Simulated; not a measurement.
**Atomic calculation for Si²⁺**

The Si²⁺ ion in the configuration [Ne] 3s2. Computed at this level: scalar-relativistic Kohn-Sham, LDA (Slater exchange, VWN5 correlation), spin-unpolarised, spherical densities, finite nucleus (the in-house radial solver).

### Input file
```
Z 14
configuration [Ne] 3s2 3p0 4s0 3d0 4f0
relativity scalar-relativistic
functional lda,vwn5
spin unpolarised
nucleus finite rms 3.1224 fm
c 137.035999084
```

Energies in input and log are in hartree, lengths in bohr (the nuclear radius in fm).

### Output
```
1s      1   2.0000         -66.16423011
2s      1   2.0000          -5.88302032
2p      1   6.0000          -4.29970615
3s      1   2.0000          -1.05326279
3p      1   0.0000          -0.75899797
4s      1   0.0000          -0.35298652
3d      1   0.0000          -0.39565338
4f      1   0.0000          -0.14207231
Etot -287.9465999526266
Ekin 288.4156982892548
Encl -679.3636410241404
Eh 122.08663059452
Exc -19.085287812261022
err 5.079620969370903e-10
it 14
```

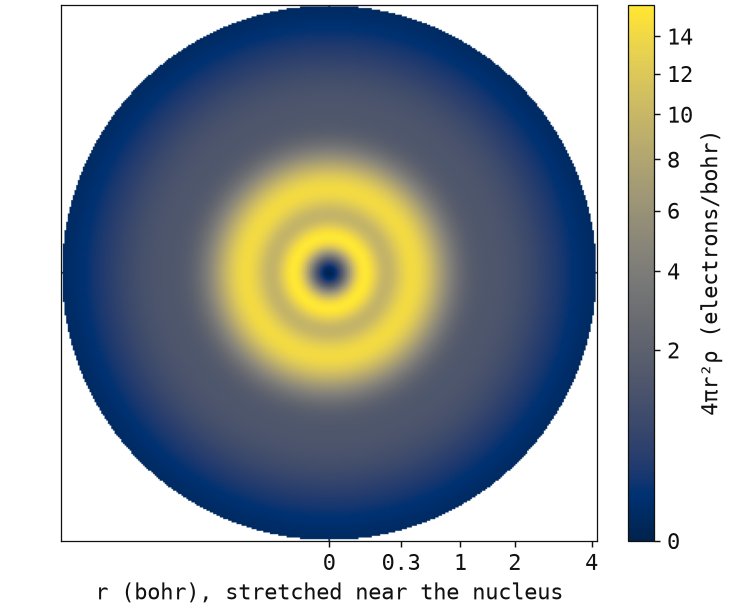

Figure 1. The radial density 4πr²ρ as a disc about the nucleus, with the radius drawn as r to the power 0.5. There are 2 maxima, at r = 0.0751 and 0.406 bohr, parted by a minimum at 0.195 bohr, inside which lie 2.2 electrons. The configuration has 3 principal shells, so not every shell has a maximum of its own.

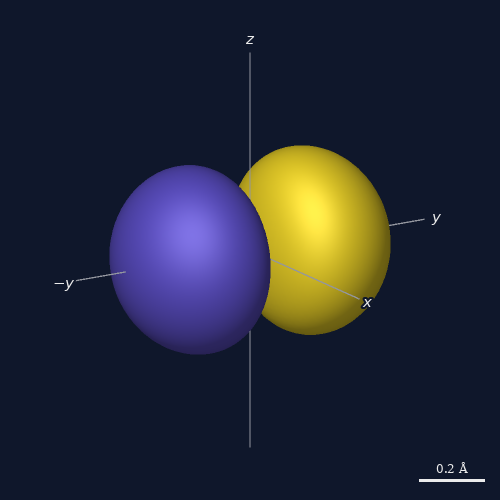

Figure 2. The 2p(y) orbital. The surface of constant |ψ| that holds about 80 % of the electron is drawn, yellow where ψ is positive and blue where it is negative. The radial function comes from the spherical calculation and is multiplied by a real spherical harmonic; the overall sign is chosen so that the largest lobe of P(r) is positive; at the scalar-relativistic level it is the large component. It has the nodal plane xz and no radial node. The maximum of P² lies at 0.387 bohr, ⟨r⟩ = 0.537 bohr, 90 % of the charge lies within 0.903 bohr, and the eigenvalue is −117.0 eV, with 6 electrons in the shell.

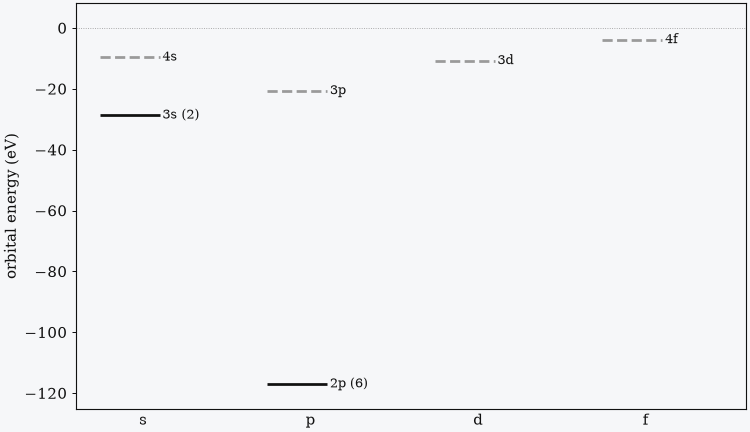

Figure 3. The outer levels are drawn by angular momentum (occupations in brackets, empty levels dashed). The highest occupied level is 3s at −28.7 eV. From the top down the occupied levels run 3s (−28.7 eV), 2p (−117.0 eV). The lowest empty level drawn is 3p at −20.7 eV.

### Key numbers

| quantity | value |
| --- | --- |
| outcome | converged |
| total energy | −287.946600 hartree |
| kinetic energy | 288.415698 hartree |
| electron–nucleus energy | −679.363641 hartree |
| Hartree energy | 122.086631 hartree |
| exchange–correlation energy | −19.085288 hartree |
| radius at density 0.001 e/bohr³ | 3.42 bohr |
| SCF iterations | 14 |
| hardware | 1 CPU thread, shared host |
| wall time | 1.8 s |
